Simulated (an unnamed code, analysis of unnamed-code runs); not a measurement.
**Preparing MgF2 (P4_2/mnm) as a host crystal**

Aim: the runs on the perfect crystal MgF2 (P4_2/mnm) that a defect calculation needs first.

Calculated with the unnamed code; plane-wave PAW DFT, PBEsol; single point of the host's primitive cell on a dense mesh, in the first sound run; inputs show where later runs differ.

The structure was built from a prototype and need not be the compound's stable phase.

## Step 1: The structure

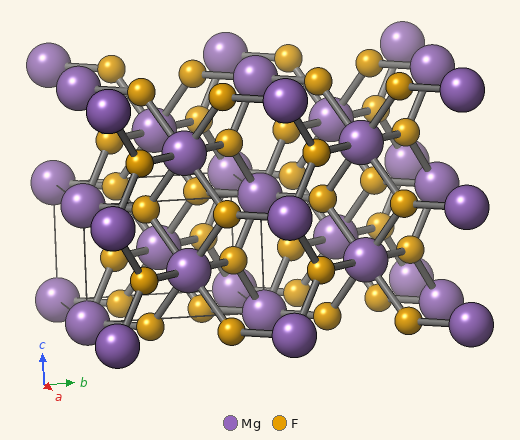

The cell as given, slightly off an axis (magnesium purple, fluorine orange). 2×2×2 cells are drawn. Some periodic images of atoms are drawn too.

## Step 2: Primitive cell on a dense mesh

A dense mesh gives the host's converged energy, against which the supercell's sampling is tested.

dense/input.yaml reads:

```yaml
crystal:
  lattice:
    - [4.6385155, 0.0, 0.0]
    - [0.0, 4.6385155, 0.0]
    - [0.0, 0.0, 3.0623508]
  atoms:
    - { symbol: Mg, position: [0.0, 0.0, 0.0] }
    - { symbol: Mg, position: [0.5, 0.5, 0.5] }
    - { symbol: F, position: [0.3033804, 0.3033804, 0.0] }
    - { symbol: F, position: [0.6966196, 0.6966196, 0.0] }
    - { symbol: F, position: [0.1966196, 0.8033804, 0.5] }
    - { symbol: F, position: [0.8033804, 0.1966196, 0.5] }
basis:
  ecutwfc: 420
  xc_grid: 2
hamiltonian:
  xc: pbesol
kpoints:
  mp_grid: { grid: [6, 6, 9] }
scf:
  occupations: { method: fermi_dirac, width: 0.01 }
  max_iter: 80
```

Launch:

```console
> dft run input.yaml --threads 4 --pin off --max-ram 14131MiB --backend cpu --events-out ev --progress --plain --runs-dir out
```

Numbers of over 12 decimals in the logs are rounded to 6 here.

The log of the run:

```text
Engine: dft, aarch64-unknown-linux-gnu
Pseudopotentials: kind: paw
Pseudopotential: Mg, paw, valence charge 10, recommended cutoff 420 eV (normal), Mg.paw
Pseudopotential: F, paw, valence charge 7, recommended cutoff 420 eV (normal), F.paw
Functional definition: PBEsol
  exchange = pbesol_x
  correlation = pbesol_c
Crystal: 6 atoms, lattice volume = 65.889 Å³
Basis set: ecut = 420 eV, 1259 PW (Γ), exchange–correlation on 64×64×48 points (8 copies of the dense FFT grid, shifted against one another)
Bands: 30, of which v1, the nominal top of the filled ones, is band 24 counted from 1 (23 counted from 0)
Symmetry: 16 space group operations
Space group: P42/mnm (ITA 136), of the structure as read, at distance tolerance 4.0e-5 Å
k-points: 50 of 324
Non-local potential: Mg, projectors of the file, l = 0: 3, l = 1: 2, l = 2: 1
Non-local potential: F, projectors of the file, l = 0: 2, l = 1: 2, l = 2: 1
PAW form: soft (Blöchl's): semilocal exchange-correlation on the pseudo side does not see the compensation charge
PAW frozen core: Mg, regenerated for the run's functional, and the local potential with it (the file was generated under x = pbe(κ = 0.804, μ = 0.219515), c = pbe(β = 0.066725))
PAW frozen core: F, regenerated for the run's functional, and the local potential with it (the file was generated under x = pbe(κ = 0.804, μ = 0.219515), c = pbe(β = 0.066725))
PAW one-centre angular grid: Mg, 110 points (default); XC on 64 Gauss nodes
PAW one-centre angular grid: F, 110 points (default); XC on 64 Gauss nodes
Initial density: superposition of atomic densities (neutral atoms: chi_scale 0, normalization atom), corrected by the library's trained network
Initial wavefunctions: pseudopotential atomic-orbital guess
Functional: x = pbesol(κ = 0.804, μ = 0.123457), c = pbesol(β = 0.046)
SCF iter   1: F=—  HF=-7035.918955 eV  |F-HF|=—  |Δ(HF+E_count)|=         —  Δρ=1.45e-2  dr2=8.30e-2  ethr=1.77e-3  ⟨swp⟩=6.2  Hψ=6900  notcnv=0
preconditioner: auto → Resta (q_TF=auto, 2.588 Å⁻¹)  ε∞=2.8  [insulator: Δε(μ)=6.733 eV  Ē_g=19.326 eV  σ=0.010 eV  W_gap=1.00  n_scr=18 (ndim 8)  ℏωp=25.9 eV  f_vac=0.094  D(μ)=0.00/eV (n_scr^D=0)  ε∞_Penn≈2.8]
SCF iter   2: F=—  HF=-7035.892250 eV  |F-HF|=—  |Δ(HF+E_count)|=   2.67e-2  Δρ=2.00e-3  dr2=7.93e-4  ethr=1.73e-4  ⟨swp⟩=2.1  Hψ=2784  notcnv=0  defer=90
SCF iter   3: F=—  HF=-7035.892165 eV  |F-HF|=—  |Δ(HF+E_count)|=   8.49e-5  Δρ=8.00e-4  dr2=2.51e-4  ethr=1.65e-6  ⟨swp⟩=2.0  Hψ=2702  notcnv=0  defer=40
automatic band count: iteration 3 solves 29 bands in place of 30: the levels show a gap, and the empty bands left out lie too high to hold charge; the band table lists the bands solved (type scf.n_extra_bands for more)
SCF iter   4: F=—  HF=-7035.892233 eV  |F-HF|=—  |Δ(HF+E_count)|=   6.72e-5  Δρ=2.57e-4  dr2=2.64e-5  ethr=5.22e-7  ⟨swp⟩=1.3  Hψ=1469  notcnv=0  defer=40
SCF iter   5: F=—  HF=-7035.892267 eV  |F-HF|=—  |Δ(HF+E_count)|=   3.44e-5  Δρ=3.59e-5  dr2=6.02e-7  ethr=5.49e-8  ⟨swp⟩=3.1  Hψ=3003  notcnv=0  defer=40
SCF iter   6: F=-7035.892268 eV  HF=-7035.892268 eV  |F-HF|=2.24e-9  |Δ(HF+E_count)|=   5.15e-7  Δρ=4.63e-6  dr2=1.28e-8  ethr=2.08e-10  ⟨swp⟩=3.0  Hψ=3231  notcnv=0
SCF 1 converged in 6 iterations: F = -7035.892268 eV  dr2 = 1.28e-8
  greatest PAW one-centre occupation: 1.000 electrons in one spin orbital (limit 2), on the Mg atom at site 1 (counted from 0), in its partial waves of l = 0
SCF converged after 6 iterations
Free energy (F): -7035.892268 eV
Harris-Foulkes:  -7035.892268 eV  (|F-HF|=2.24e-9)
Internal energy: -7035.892268 eV  (E = F + TS)
E sigma→0 (E₀):  -7035.892268 eV
Fermi energy:    5.703054 eV
--- Per-component energies (eV) ---
  E_band       = -822.297863
  E_kinetic    = 984.005162
  E_local      = -5319.166808  (includes V_loc(G=0)·N_el)
  E_nonlocal   = 486.675023
  E_hartree    = 1913.513870
  E_xc         = -374.660116
  E_vxc        = -483.742466  (∫ρ·V_xc dr)
  E_paw        = -1337.812745  (= ΣΔE_a)
  E_vpaw       = -317.106610  (= ΣTr[D̂ρ^β])
  E_aug_tail   = 0.008249  (compensation charges beyond the density's cutoff)
  E_ewald      = -3388.742397
  E_core_change = 0.287495  (= ΣΔE_core)
  E_smearing   = -0.000000  (= −TS)
  E_closure    = -0.000000  (closes the sum)
  Σ components = -7035.892268   (vs F -7035.892268, Δ=0.00e0)
```

Wall time 1.6 s (4 threads of Arm Neoverse V1, shared host); peak memory 0.36 GiB; 4.4 s of CPU time.

In the SCF lines HF is the Harris–Foulkes energy and dr2 the Hartree energy of the density residual, in eV; the loop may stop once dr2 is under the threshold and the program's other checks hold. Hψ counts applications of the Hamiltonian.

## Step 3: Self-consistent run

This step: plane-wave PAW DFT, PBEsol; single point of the defect-free supercell, a test of its k-points (unnamed code).

System of this step: MgF2 (P4_2/mnm). The cell holds 96 atoms: 32 Mg and 64 F. Its edges and angles: a = 11.116 Å, b = 11.116 Å, c = 13.120 Å, α = 53.8°, β = 53.8°, γ = 72.3°.

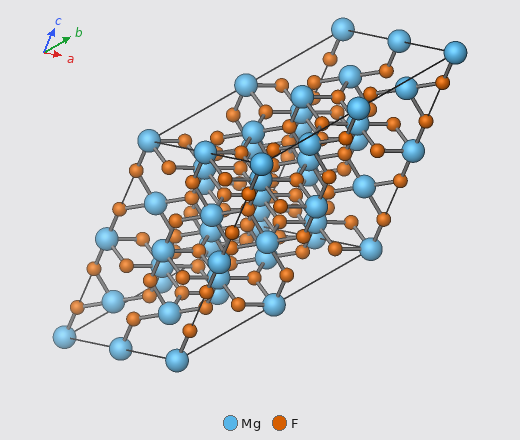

The cell of this step (magnesium blue, fluorine orange). Some periodic images of atoms are drawn too.

pristine.sampling/input.yaml reads:

```yaml
crystal:
  lattice:
    - [0.0, 9.277031, 6.1247016]
    - [9.277031, 0.0, 6.1247016]
    - [9.277031, 9.277031, 0.0]
  atoms:
    - { symbol: Mg, position: [0.0, 0.0, 0.0] }
    - { symbol: Mg, position: [0.25, 0.25, 0.25] }
    - { symbol: Mg, position: [0.125, 0.125, 0.125] }
    - { symbol: Mg, position: [0.375, 0.375, 0.375] }
    - { symbol: F, position: [0.0, 0.0, 0.1516902] }
    - { symbol: F, position: [0.25, 0.25, 0.4016902] }
    - { symbol: F, position: [0.0, 0.0, 0.3483098] }
    - { symbol: F, position: [0.25, 0.25, 0.0983098] }
    - { symbol: F, position: [0.0266902, 0.2233098, 0.375] }
    - { symbol: F, position: [0.2766902, 0.4733098, 0.125] }
    - { symbol: F, position: [0.2233098, 0.0266902, 0.375] }
    - { symbol: F, position: [0.4733098, 0.2766902, 0.125] }
    - { symbol: Mg, position: [0.0, 0.0, 0.5] }
    - { symbol: Mg, position: [0.25, 0.25, 0.75] }
    - { symbol: Mg, position: [0.125, 0.125, 0.625] }
    - { symbol: Mg, position: [0.375, 0.375, 0.875] }
    - { symbol: F, position: [0.0, 0.0, 0.6516902] }
    - { symbol: F, position: [0.25, 0.25, 0.9016902] }
    - { symbol: F, position: [0.0, 0.0, 0.8483098] }
    - { symbol: F, position: [0.25, 0.25, 0.5983098] }
    - { symbol: F, position: [0.0266902, 0.2233098, 0.875] }
    - { symbol: F, position: [0.2766902, 0.4733098, 0.625] }
    - { symbol: F, position: [0.2233098, 0.0266902, 0.875] }
    - { symbol: F, position: [0.4733098, 0.2766902, 0.625] }
    - { symbol: Mg, position: [0.0, 0.5, 0.0] }
    - { symbol: Mg, position: [0.25, 0.75, 0.25] }
    - { symbol: Mg, position: [0.125, 0.625, 0.125] }
    - { symbol: Mg, position: [0.375, 0.875, 0.375] }
    - { symbol: F, position: [0.0, 0.5, 0.1516902] }
    - { symbol: F, position: [0.25, 0.75, 0.4016902] }
[... 60 atom lines left out ...]
    - { symbol: F, position: [0.5, 0.5, 0.8483098] }
    - { symbol: F, position: [0.75, 0.75, 0.5983098] }
    - { symbol: F, position: [0.5266902, 0.7233098, 0.875] }
    - { symbol: F, position: [0.7766902, 0.9733098, 0.625] }
    - { symbol: F, position: [0.7233098, 0.5266902, 0.875] }
    - { symbol: F, position: [0.9733098, 0.7766902, 0.625] }
basis:
  ecutwfc: 420
  xc_grid: 2
hamiltonian:
  xc: pbesol
kpoints:
  mp_grid: { grid: [1, 1, 1] }
scf:
  occupations: { method: fermi_dirac, width: 0.01 }
  max_iter: 80
```

The log of the run:

```text
[...]
Crystal: 96 atoms, lattice volume = 1054.224 Å³
Basis set: ecut = 420 eV, 20585 PW (Γ), exchange–correlation on 150×150×180 points (8 copies of the dense FFT grid, shifted against one another)
Bands: 480, of which v1, the nominal top of the filled ones, is band 384 counted from 1 (383 counted from 0)
Symmetry: 256 space group operations
[...]
k-points: 1
[...]
SCF iter   1: F=—  HF=-112574.610951 eV  |F-HF|=—  |Δ(HF+E_count)|=         —  Δρ=1.44e-2  dr2=1.30e0  ethr=1.77e-3  ⟨swp⟩=6.0  Hψ=2037  notcnv=0  defer=10
[...]
SCF iter   6: F=-112574.197973 eV  HF=-112574.197973 eV  |F-HF|=1.10e-7  |Δ(HF+E_count)|=   7.90e-6  Δρ=3.22e-6  dr2=1.33e-7  ethr=1.30e-10  ⟨swp⟩=3.0  Hψ=1089  notcnv=0
SCF 1 converged in 6 iterations: F = -112574.197973 eV  dr2 = 1.33e-7
[...]
SCF converged after 6 iterations
Free energy (F): -112574.197973 eV
[...]
Internal energy: -112574.197973 eV  (E = F + TS)
E sigma→0 (E₀):  -112574.197973 eV
Fermi energy:    5.704603 eV
[...]
```

Wall time 16 s (4 threads); peak memory 1.6 GiB; 51 s of CPU time.

Numbers from this step:

* energy over dense mesh: 8.16e-4 eV/atom

## Step 4: Defect free supercell relaxed from its symmetric sites

This cell, the one that will hold the defects, is built from the relaxed host. Its coarser k-points can move the atoms a little, so it is relaxed from the symmetric sites, as the reference for the test of stability.

This step: plane-wave PAW DFT, PBEsol; relaxation of the defect-free supercell from its symmetric sites (unnamed code).

pristine.symmetric/input.yaml, as its differences from pristine.sampling/input.yaml of step 3:

```diff
@@ -53 +53,12 @@
   max_iter: 80
+output:
+  forces: true
+relax:
+  f_tol: 0.01
+  max_steps: 60
+  escape_saddle: false
+checkpoint:
+  write: "../pristine.symmetric.run"
+  compress: false
+  write_wavefunctions: false
+  write_every: 100000
```

The log of the run:

```text
[... repeated set-up lines and file paths are left out, and long positions are rounded to six places ...]
[...]
Crystal: 96 atoms, lattice volume = 1054.224 Å³
Basis set: ecut = 420 eV, 20585 PW (Γ), exchange–correlation on 150×150×180 points (8 copies of the dense FFT grid, shifted against one another)
Bands: 480, of which v1, the nominal top of the filled ones, is band 384 counted from 1 (383 counted from 0)
Symmetry: 256 space group operations
[...]
k-points: 1
[...]
SCF iter   1: F=—  HF=-112574.610950 eV  |F-HF|=—  |Δ(HF+E_count)|=         —  Δρ=1.44e-2  dr2=1.30e0  ethr=1.77e-3  ⟨swp⟩=6.0  Hψ=2037  notcnv=0  defer=11
[...]
SCF iter   6: F=-112574.197973 eV  HF=-112574.197973 eV  |F-HF|=1.11e-7  |Δ(HF+E_count)|=   7.90e-6  Δρ=3.21e-6  dr2=1.32e-7  ethr=3.26e-10  ⟨swp⟩=4.0  Hψ=1428  notcnv=0
SCF 1 converged in 6 iterations: F = -112574.197973 eV  dr2 = 1.32e-7
[...]
relax step   1: F+E_penalty+E_count = -112574.19797344 eV  Δ(F+E_penalty+E_count) = +0.000e0 eV  max|allowed force component| = 3.032e-3 eV/Å  Δτ_max = 0.0000 Å  (6 SCF iters, dr2 threshold 2.50e-6 eV, accepted)
[...]
iter 1 solved again at ethr=1.73e-11 eV; its pass at ethr=3.10e-3 eV (dr2=1.33e-7 eV) is discarded
[...]
SCF iter   2: F=-112574.197973 eV  HF=-112574.197973 eV  |F-HF|=5.45e-8  |Δ(HF+E_count)|=   5.99e-8  Δρ=2.03e-6  dr2=6.11e-8  ethr=1.30e-11  ⟨swp⟩=2.0  Hψ=1113  notcnv=0
SCF 2 converged in 2 iterations: F = -112574.197973 eV  dr2 = 6.11e-8
relax step   2: F+E_penalty+E_count = -112574.19797345 eV  Δ(F+E_penalty+E_count) = -9.197e-9 eV  max|allowed force component| = 3.033e-3 eV/Å  Δτ_max = 0.0000 Å  (2 SCF iters, accepted)
SCF converged after 2 iterations
Free energy (F): -112574.197973 eV
[...]
Internal energy: -112574.197973 eV  (E = F + TS)
E sigma→0 (E₀):  -112574.197973 eV
Fermi energy:    5.704601 eV
[...]
--- Forces (eV/Å), atoms counted from 1 ---
  atom   1  Mg     0.00000000    -0.00000000    -0.00000000
  atom   2  Mg     0.00000000    -0.00000000    -0.00000000
  atom   3  Mg     0.00000000     0.00000000    -0.00000000
  atom   4  Mg     0.00000000     0.00000000    -0.00000000
  atom   5  F      0.00303310     0.00303310    -0.00000000
  atom   6  F      0.00303310     0.00303310    -0.00000000
  atom   7  F     -0.00303310    -0.00303310    -0.00000000
  atom   8  F     -0.00303310    -0.00303310     0.00000000
  atom   9  F     -0.00303310     0.00303310    -0.00000000
  atom  10  F     -0.00303310     0.00303310     0.00000000
  atom  11  F      0.00303310    -0.00303310     0.00000000
  atom  12  F      0.00303310    -0.00303310    -0.00000000
  atom  13  Mg     0.00000000     0.00000000    -0.00000000
  atom  14  Mg     0.00000000    -0.00000000     0.00000000
  atom  15  Mg     0.00000000     0.00000000    -0.00000000
  atom  16  Mg     0.00000000     0.00000000    -0.00000000
  atom  17  F      0.00303310     0.00303310     0.00000000
  atom  18  F      0.00303310     0.00303310    -0.00000000
  atom  19  F     -0.00303310    -0.00303310    -0.00000000
  atom  20  F     -0.00303310    -0.00303310     0.00000000
  atom  21  F     -0.00303310     0.00303310    -0.00000000
  atom  22  F     -0.00303310     0.00303310     0.00000000
  atom  23  F      0.00303310    -0.00303310     0.00000000
  atom  24  F      0.00303310    -0.00303310    -0.00000000
  atom  25  Mg     0.00000000     0.00000000    -0.00000000
  atom  26  Mg     0.00000000    -0.00000000    -0.00000000
  atom  27  Mg     0.00000000     0.00000000     0.00000000
  atom  28  Mg     0.00000000     0.00000000    -0.00000000
  atom  29  F      0.00303310     0.00303310    -0.00000000
  atom  30  F      0.00303310     0.00303310     0.00000000
  atom  31  F     -0.00303310    -0.00303310    -0.00000000
  atom  32  F     -0.00303310    -0.00303310    -0.00000000
  atom  33  F     -0.00303310     0.00303310    -0.00000000
  atom  34  F     -0.00303310     0.00303310     0.00000000
  atom  35  F      0.00303310    -0.00303310     0.00000000
  atom  36  F      0.00303310    -0.00303310    -0.00000000
  atom  37  Mg     0.00000000     0.00000000    -0.00000000
  atom  38  Mg     0.00000000     0.00000000     0.00000000
  atom  39  Mg     0.00000000     0.00000000     0.00000000
  atom  40  Mg     0.00000000     0.00000000    -0.00000000
[...]
atom  85  Mg     0.00000000    -0.00000000    -0.00000000
  atom  86  Mg     0.00000000     0.00000000    -0.00000000
  atom  87  Mg     0.00000000     0.00000000     0.00000000
  atom  88  Mg     0.00000000     0.00000000     0.00000000
  atom  89  F      0.00303310     0.00303310     0.00000000
  atom  90  F      0.00303310     0.00303310    -0.00000000
  atom  91  F     -0.00303310    -0.00303310    -0.00000000
  atom  92  F     -0.00303310    -0.00303310    -0.00000000
  atom  93  F     -0.00303310     0.00303310    -0.00000000
  atom  94  F     -0.00303310     0.00303310    -0.00000000
  atom  95  F      0.00303310    -0.00303310     0.00000000
  atom  96  F      0.00303310    -0.00303310     0.00000000
  max |Σ_I F_I| component: 2.52e-17 eV/Å
--- Relaxed structure (2 steps of the walk, 2 accepted, 0 SCFs on fresh bases) ---
  F+E_penalty+E_count = -112574.19797345 eV   max|allowed force component| = 3.033e-3 eV/Å
  atoms:
    - { symbol: Mg, position: [0.0, 0.0, 0.0] }
    - { symbol: Mg, position: [0.250000, 0.250000, 0.250000] }
    - { symbol: Mg, position: [0.125000, 0.125000, 0.125000] }
    - { symbol: Mg, position: [0.375000, 0.375000, 0.375000] }
    - { symbol: F, position: [0.0, 0.0, 0.151690] }
    - { symbol: F, position: [0.250000, 0.250000, 0.401690] }
    - { symbol: F, position: [0.0, 0.0, 0.348310] }
    - { symbol: F, position: [0.250000, 0.250000, 0.0983098] }
    - { symbol: F, position: [0.026690, 0.2233098, 0.375] }
    - { symbol: F, position: [0.276690, 0.473310, 0.125000] }
    - { symbol: F, position: [0.2233098, 0.026690, 0.375] }
    - { symbol: F, position: [0.473310, 0.276690, 0.125000] }
    - { symbol: Mg, position: [0.0, 0.0, 0.5] }
    - { symbol: Mg, position: [0.250000, 0.250000, 0.75] }
    - { symbol: Mg, position: [0.125000, 0.125000, 0.625000] }
    - { symbol: Mg, position: [0.375000, 0.375000, 0.875000] }
    - { symbol: F, position: [0.0, 0.0, 0.6516902] }
    - { symbol: F, position: [0.250000, 0.250000, 0.9016902] }
    - { symbol: F, position: [0.0, 0.0, 0.848310] }
    - { symbol: F, position: [0.250000, 0.250000, 0.5983098] }
    - { symbol: F, position: [0.026690, 0.223310, 0.875000] }
    - { symbol: F, position: [0.276690, 0.4733098, 0.625000] }
    - { symbol: F, position: [0.223310, 0.026690, 0.875000] }
    - { symbol: F, position: [0.4733098, 0.276690, 0.625000] }
    - { symbol: Mg, position: [5.551115123125783e-17, 0.5, -5.551115123125783e-17] }
    - { symbol: Mg, position: [0.250000, 0.750000, 0.250000] }
    - { symbol: Mg, position: [0.125000, 0.625000, 0.125000] }
    - { symbol: Mg, position: [0.375, 0.875000, 0.375000] }
    - { symbol: F, position: [0.0, 0.500000, 0.1516902] }
    - { symbol: F, position: [0.250000, 0.75, 0.401690] }
    - { symbol: F, position: [5.551115123125783e-17, 0.5, 0.348310] }
    - { symbol: F, position: [0.250000, 0.750000, 0.098310] }
    - { symbol: F, position: [0.026690, 0.7233098, 0.375000] }
    - { symbol: F, position: [0.276690, 0.973310, 0.125000] }
    - { symbol: F, position: [0.223310, 0.526690, 0.375000] }
    - { symbol: F, position: [0.473310, 0.776690, 0.125000] }
    - { symbol: Mg, position: [5.551115123125783e-17, 0.5, 0.500000] }
    - { symbol: Mg, position: [0.250000, 0.750000, 0.750000] }
    - { symbol: Mg, position: [0.125000, 0.625000, 0.625000] }
    - { symbol: Mg, position: [0.375000, 0.875000, 0.875000] }
    - { symbol: F, position: [5.551115123125783e-17, 0.5, 0.6516902] }
    - { symbol: F, position: [0.250000, 0.750000, 0.901690] }
    - { symbol: F, position: [0.0, 0.500000, 0.848310] }
    - { symbol: F, position: [0.250000, 0.75, 0.598310] }
    - { symbol: F, position: [0.026690, 0.7233098, 0.875000] }
    - { symbol: F, position: [0.276690, 0.973310, 0.625000] }
    - { symbol: F, position: [0.223310, 0.5266902, 0.875000] }
    - { symbol: F, position: [0.4733098, 0.776690, 0.625000] }
    - { symbol: Mg, position: [0.5, 5.551115123125783e-17, -5.551115123125783e-17] }
    - { symbol: Mg, position: [0.750000, 0.250000, 0.250000] }
    - { symbol: Mg, position: [0.625000, 0.125000, 0.125000] }
    - { symbol: Mg, position: [0.875000, 0.375, 0.375000] }
    - { symbol: F, position: [0.500000, 0.0, 0.1516902] }
    - { symbol: F, position: [0.75, 0.250000, 0.401690] }
    - { symbol: F, position: [0.5, 5.551115123125783e-17, 0.348310] }
    - { symbol: F, position: [0.750000, 0.250000, 0.098310] }
    - { symbol: F, position: [0.526690, 0.223310, 0.375000] }
    - { symbol: F, position: [0.776690, 0.473310, 0.125000] }
    - { symbol: F, position: [0.7233098, 0.026690, 0.375000] }
    - { symbol: F, position: [0.973310, 0.276690, 0.125000] }
    - { symbol: Mg, position: [0.5, 5.551115123125783e-17, 0.500000] }
    - { symbol: Mg, position: [0.750000, 0.250000, 0.750000] }
    - { symbol: Mg, position: [0.625000, 0.125000, 0.625000] }
    - { symbol: Mg, position: [0.875000, 0.375000, 0.875000] }
[...]
- { symbol: Mg, position: [0.500000, 0.500000, -1.1102230246251565e-16] }
    - { symbol: Mg, position: [0.750000, 0.750000, 0.250000] }
    - { symbol: Mg, position: [0.625000, 0.625000, 0.125] }
    - { symbol: Mg, position: [0.875000, 0.875000, 0.375000] }
[...]
- { symbol: F, position: [0.526690, 0.7233098, 0.375000] }
    - { symbol: F, position: [0.776690, 0.973310, 0.125000] }
    - { symbol: F, position: [0.7233098, 0.526690, 0.375000] }
    - { symbol: F, position: [0.973310, 0.776690, 0.125000] }
    - { symbol: Mg, position: [0.500000, 0.500000, 0.500000] }
    - { symbol: Mg, position: [0.750000, 0.750000, 0.750000] }
    - { symbol: Mg, position: [0.625000, 0.625000, 0.625000] }
    - { symbol: Mg, position: [0.875000, 0.875000, 0.875000] }
    - { symbol: F, position: [0.500000, 0.500000, 0.651690] }
    - { symbol: F, position: [0.750000, 0.750000, 0.901690] }
    - { symbol: F, position: [0.500000, 0.500000, 0.848310] }
    - { symbol: F, position: [0.750000, 0.750000, 0.598310] }
    - { symbol: F, position: [0.526690, 0.723310, 0.875000] }
    - { symbol: F, position: [0.776690, 0.973310, 0.625000] }
    - { symbol: F, position: [0.723310, 0.526690, 0.875000] }
    - { symbol: F, position: [0.973310, 0.776690, 0.625000] }
```

It took 20 s on 4 threads; peak memory 1.6 GiB; 69 s of CPU time.

Hardly anything moved in the relaxation; the energy changed by under 0.2 meV an atom.

(Part 1 of 2 ends here.)

[Logs are printed without paths, hosts, clocks, repeated set-up lines and the standing remarks that a program may print on its own settings, such as how far it seeks lower states.]

[Hosts, paths, dates, database ids (printed as entryN), source tags and the programs' standing remarks are cut or masked in the printed files.]

[Runs of the host that timed out are not shown.]

[For some hosts the program warned that the k-mesh of the response run may be too coarse for force constants and the static dielectric constant; such warnings are not always shown.]
